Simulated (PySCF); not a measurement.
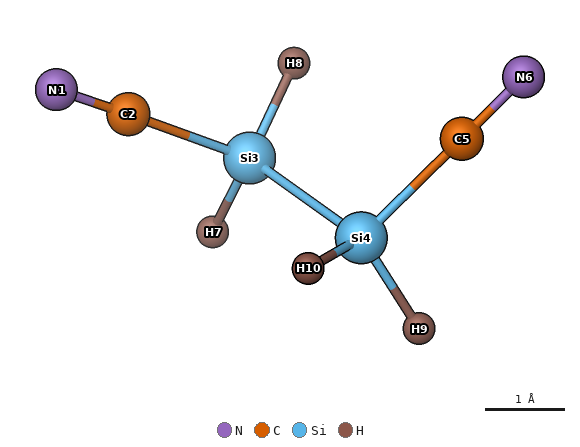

This is the input geometry for a relaxation of C$_{2}$H$_{4}$N$_{2}$Si$_{2}$. The picture is a ball-and-stick view, seen at a tilt.

The start comes from GFN2-xTB. Its atoms were then displaced at random by about 0.01 Å.

All numbers below come from PySCF, PBE0-D3(BJ)/def2-SVP geometry optimisation, gas phase.

```xyz
10

N    -2.6574    1.9370    0.1144
C    -2.0829    0.9990   -0.0717
Si   -1.0853   -0.5470   -0.3356
Si    1.0104   -0.2266    0.7298
C     2.2180    0.2213   -0.5932
N     2.9571    0.5004   -1.4177
H    -1.8739   -1.6075    0.2719
H    -0.9940   -0.7171   -1.7850
H     1.5242   -1.4449    1.3527
H     1.0343    0.8644    1.7134
```

Q: Predict the outcome.

A: The energy falls by 22.4 kJ/mol in 15 geometry steps. The largest moves after the best rigid fit, 0.73 Å, are those of N1 and N6. By element the largest moves are N 0.73 Å, H 0.56 Å, C 0.39 Å, Si 0.16 Å. Near-neighbour distances that change, for instance: N1–C2 1.116 → 1.160 Å, Si3–H7 1.455 → 1.489 Å, Si3–H8 1.462 → 1.488 Å, Si3–Si4 2.373 → 2.348 Å. Among the angles between lasting bonds that change: Si3–Si4–H10 114.5° → 111.5°, C2–Si3–H7 104.8° → 107.8°, Si4–Si3–H8 113.9° → 111.5°. Among other motions, groups turn about Si3–Si4 by about 35°. The run took 92 s on 1 thread of Arm Neoverse V1, on a shared host.

Final geometry:

```xyz
10

N    -2.2097    2.1740   -0.4097
C    -1.8159    1.0851   -0.3434
Si   -1.1260   -0.6304   -0.2002
Si    1.0162   -0.3876    0.7288
C     2.0140    0.5467   -0.5239
N     2.6092    1.1265   -1.3331
H    -2.0261   -1.4105    0.6940
H    -1.0648   -1.2286   -1.5614
H     1.6757   -1.7057    0.9430
H     0.9778    0.4095    1.9846
```

After the run, drawn alike:

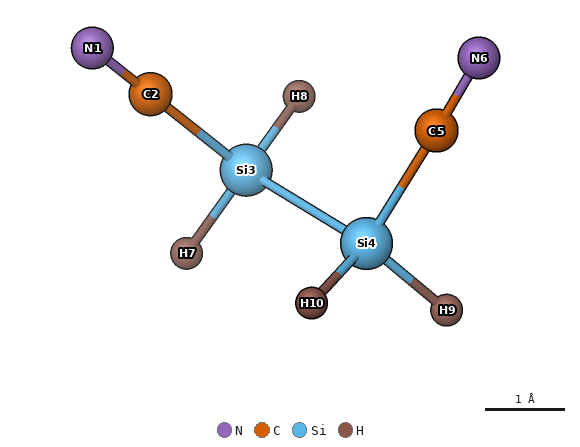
